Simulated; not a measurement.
# Phonon sideband, S = 27.6

A model of a colour centre with displaced harmonic modes; the modes are chosen for illustration and stand for no material. The left panel shows one vibration and how strongly an electronic transition excites it, the right one the spectrum that follows, at 4 K, 77 K and 300 K. The transition without any vibration lies at 2.188 eV (dashed).

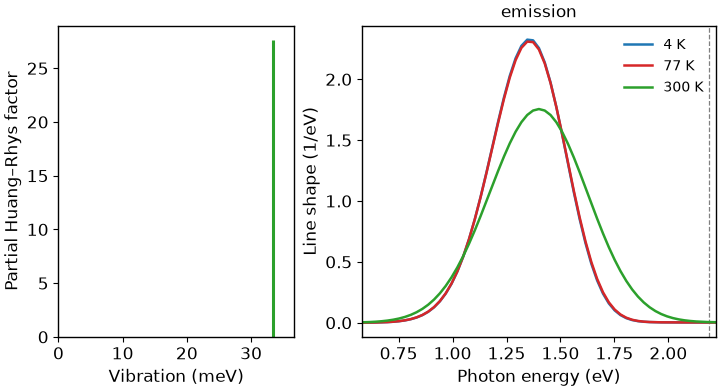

The Huang–Rhys factor is 27.60, the mean number of quanta that the transition leaves behind at low temperature, and the relaxation energy 0.92 eV. At absolute zero the zero-phonon line has a share exp(−27.60) = 1.0 × 10⁻¹² of the line shape, before the factor of the photon energy that emission and absorption add, so the spectrum is all sideband. From 4 K to 300 K the emission's width at half height goes from 378 to 486 meV.

Unless a measurement is named, the values are calculated.

Run time: 0.59 s on 1 thread of Arm Neoverse N1, shared host (sum-sidebands (post-processing)).
